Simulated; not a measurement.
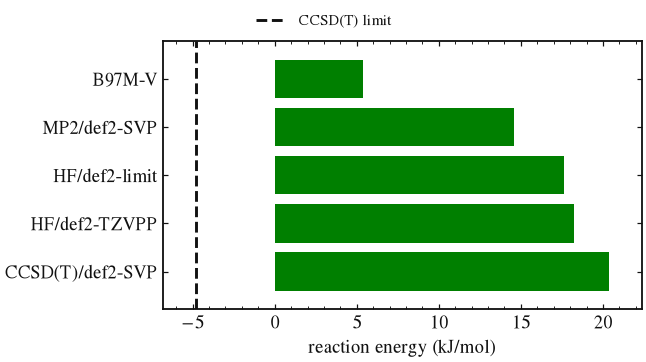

Electronic reaction energy of CH₆N₂O (NC(N)O) + H₂S (S) → CH₆N₂S (NC(N)S) + H₂O (O) (SMILES in brackets) at several levels (functionals in def2-TZVPP unless a basis is named), isolated molecules at PBE0-D4 triple-zeta geometries, minima by their frequencies, no zero-point or thermal terms. The line is frozen-core CCSD(T) at the basis limit (MP2 extrapolated from triple and quadruple zeta, plus CCSD(T) less MP2 in a smaller set). The distance of MP2/def2-SVP and CCSD(T)/def2-SVP to the limit includes basis error. The limit lies 6.6 kJ/mol from CCSD(T)/def2-TZVPP, so the line itself is uncertain by a part of that.

### What range do the values span, the line included?

From −4.8 kJ/mol (CCSD(T) limit) to 20.4 kJ/mol (CCSD(T)/def2-SVP).

### Give the values.

```csv
level,kJ/mol,less CCSD(T) limit
B97M-V,5.4,10.2
MP2/def2-SVP,14.6,19.4
HF/def2-limit,17.6,22.5
HF/def2-TZVPP,18.2,23.1
CCSD(T)/def2-SVP,20.4,25.2
CCSD(T) limit,−4.8,0.0
```
